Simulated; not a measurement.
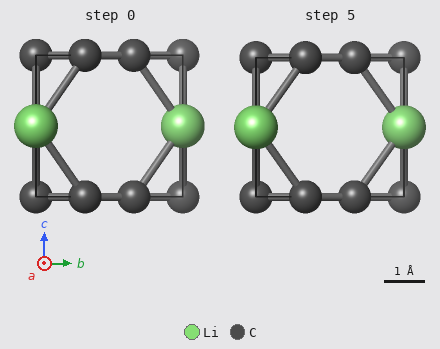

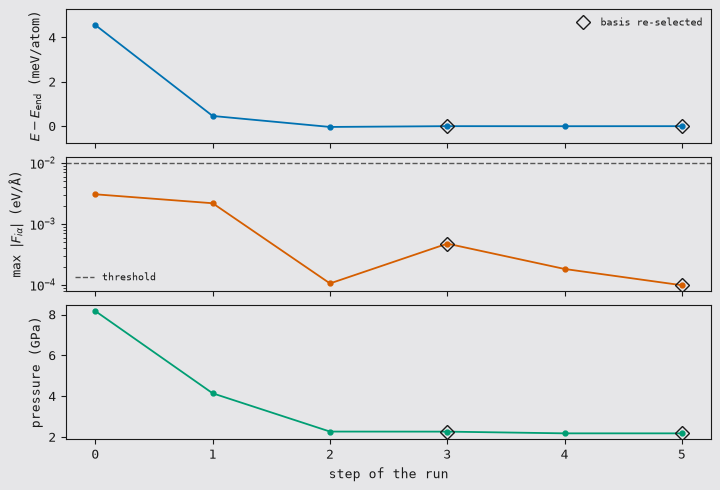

First and last geometry of a relaxation of solid LiC6 (a generated structure, set up in P6/mmm), with the history of the run. Style: ball-and-stick. Shown: the cell of the calculation, along the a axis.

All numbers below come from DFT PBE+D3(BJ), scalar-relativistic, plane waves, PAW.

Input file:
```yaml
crystal:
  lattice:
    - [4.2687240557, 0.0, 0.0]
    - [-2.1343620279, 3.696823474, 0.0]
    - [0.0, 0.0, 3.5639752965]
  atoms:
    - { symbol: Li, position: [0.0, 0.0, 0.5] }
    - { symbol: C, position: [0.3336882284, 0.0, 0.0] }
    - { symbol: C, position: [0.0, 0.3336882284, 0.0] }
    - { symbol: C, position: [0.6663117716, 0.6663117716, 0.0] }
    - { symbol: C, position: [0.6663117716, 0.0, 0.0] }
    - { symbol: C, position: [0.3336882284, 0.3336882284, 0.0] }
    - { symbol: C, position: [0.0, 0.6663117716, 0.0] }
basis:
  ecutwfc: 420
kpoints:
  mp_grid: { grid: [12, 12, 10] }
hamiltonian:
  xc: pbe
  dispersion: d3bj
scf:
  occupations: { method: gaussian, width: 0.1 }
output:
  forces: true
  stress: true
  eigenvalues: true
relax:
  adjacent_minimum: "off"
  f_tol: 0.01
  max_steps: 30
  cell: { stress_tol: 0.1, fix: [volume] }
```

Launched with:
```bash
dft run input.yaml --threads 1 --pin off --max-ram 2048MiB --backend cpu --events-out ev --progress --plain --runs-dir out
```

Q: Read the history and describe the run.

A: It converged. After 3 accepted moves (5 points after the start) the energy has fallen by 4.6 meV per atom. Largest force component: 0.0031 eV/Å at the start, under 0.0001 eV/Å at the end. Pressure: 8.17 GPa at the start and 2.18 GPa at the end. At 2 points the geometry stayed and the basis and grid were re-selected for the new cell (energy shift of less than 0.05 meV per atom at most each time). The atoms keep their places relative to the cell (all moves are under 0.005 Å). The drawn cell changes at constant volume: a = b 4.269 → 4.304 Å (+0.8 %), c 3.564 → 3.506 Å (−1.6 %). Among the contacts that change: Li1–C2 2.281 → 2.266 Å, C2–C6 1.424 → 1.436 Å, C2–C5 1.420 → 1.431 Å. The space group stays P6/mmm (No. 191). Cost: 86 s on 1 thread of Arm Neoverse N1, on a shared host, peak memory 0.46 GiB.
